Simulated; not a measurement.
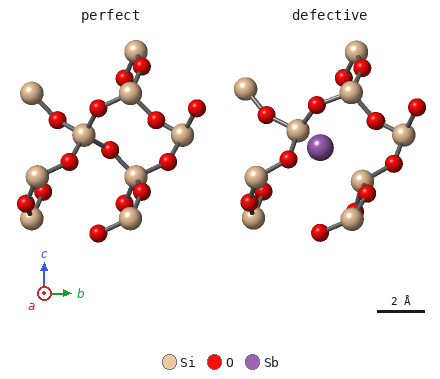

Left: perfect SiO2. Right: the same region with one point defect, after relaxing the atoms in a supercell of 162 sites. A ball-and-stick model of the atoms within 4.6 Å of one point, in a slice 5.0 Å thick across the line of sight, seen along the a axis.

Level of theory: DFT, PBEsol, PAW, plane waves. (plane-wave cutoff 420 eV; k-point mesh 1 × 1 × 1; mesh shifted by (0.25, 0.25, 0.25); collinear spin) Fermi-Dirac smearing of 0.01 eV. The axes drawn are those of the host's conventional cell.

Which defect is it?

Answer. An oxygen atom is replaced by antimony.

The charge state of the cell is 0.

What does the relaxation do around it?

Answer. In the host the O atom has 2 Si at 1.62 Å; the Sb atom ends with 2 Si at 2.43 to 2.45 Å. Of the host's atoms, an oxygen atom moves furthest from its site, by 0.90 Å. The Sb atom itself moves 0.91 Å from where it was put. The cell's net moment is 1.00 μB.

The PBEsol relaxation behind this (162 atoms in its input) took 24 s of wall time on one NVIDIA GB200 GPU, with 8 threads of Arm Neoverse V2. The machine was shared with other jobs. The program was a development build.
